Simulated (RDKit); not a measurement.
# Geometry relaxation of C₆H₅Cl

The run: geometry relaxation of C₆H₅Cl. Method and program: UFF (RDKit 2026.09.1).

The geometry comes from this level: PBE0-D4/def2-TZVP.

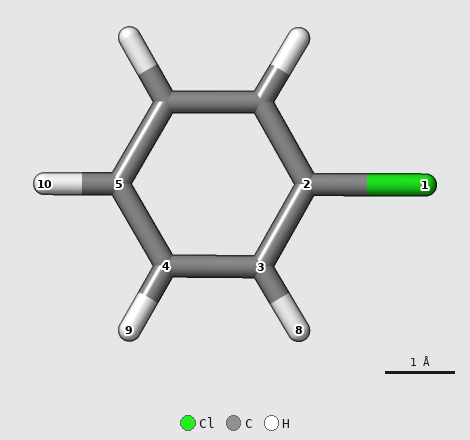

**Figure 1.** The structure as given in the input (stick view, seen on its broad side; atoms are numbered from 1 in the order of the input).

Input file (run.py)
```python
import json
import numpy as np
from rdkit import Chem
from rdkit.Chem import AllChem
from rdkit.Chem import rdDetermineBonds

molecule = Chem.MolFromXYZFile("mol.xyz")
rdDetermineBonds.DetermineBonds(molecule, charge=0)
print("perceived SMILES:", Chem.MolToSmiles(Chem.RemoveHs(molecule)))
symbols = [a.GetSymbol() for a in molecule.GetAtoms()]
start = molecule.GetConformer().GetPositions().copy()

ff = AllChem.UFFGetMoleculeForceField(molecule)
e0 = ff.CalcEnergy()
print(f"start   E = {e0:.5f} kcal/mol")
path, flag, n = [], 1, 0
while flag and n < 2000:
    flag = ff.Minimize(maxIts=50, forceTol=0.0001)
    n += 50
    path.append((n, ff.CalcEnergy(), molecule.GetConformer().GetPositions().tolist()))
    print(f"{n:5d}   E = {path[-1][1]:.5f} kcal/mol")
print("converged" if flag == 0 else "iteration limit reached")
final = molecule.GetConformer().GetPositions()
for a, p in zip(symbols, final):
    print(f"{a:<2} {p[0]:11.5f} {p[1]:11.5f} {p[2]:11.5f}")
print(f"energy gained {e0 - path[-1][1]:.4f} kcal/mol")
json.dump(dict(symbols=symbols, start=start.tolist(), start_energy=e0, energy=path[-1][1], final=final.tolist(), path=path, success=flag == 0), open("results.json", "w"))
```

File mol.xyz
```
12

Cl    -0.099170    -3.033640    -0.284100
C     -0.042960    -1.313390    -0.123020
C     -0.877820    -0.687500     0.788890
C     -0.827260     0.692310     0.912700
C      0.046990     1.436410     0.134560
C      0.875900     0.794540    -0.773430
C      0.836210    -0.584610    -0.908040
H     -1.556480    -1.277850     1.391320
H     -1.478400     1.186200     1.624630
H      0.082240     2.514530     0.235510
H      1.561920     1.368690    -1.385360
H      1.478800    -1.095680    -1.613660
```

Launched with:
```bash
python run.py
```

What the program printed
```
perceived SMILES: Clc1ccccc1
start   E = 11.52166 kcal/mol
   50   E = 10.50601 kcal/mol
converged
Cl    -0.10085    -3.08400    -0.28884
C     -0.04377    -1.33847    -0.12536
C     -0.88151    -0.69250     0.79194
C     -0.83548     0.69962     0.92181
C      0.04732     1.44715     0.13554
C      0.88460     0.80286    -0.78109
C      0.83959    -0.58919    -0.91198
H     -1.56650    -1.26661     1.40277
H     -1.48325     1.19850     1.63102
H      0.08254     2.52420     0.23642
H      1.56761     1.38162    -1.38937
H      1.48965    -1.08317    -1.62286
energy gained 1.0157 kcal/mol
```

Key numbers

```json
{"quantity": "outcome", "value": "converged"}
{"quantity": "total energy", "value": "0.016742 hartree"}
{"quantity": "hardware", "value": "1 thread of Intel Xeon @ 2.50GHz (Skylake/Cascade Lake), 12 GiB of memory available, shared host"}
{"quantity": "peak memory", "value": "0.075 GiB"}
```
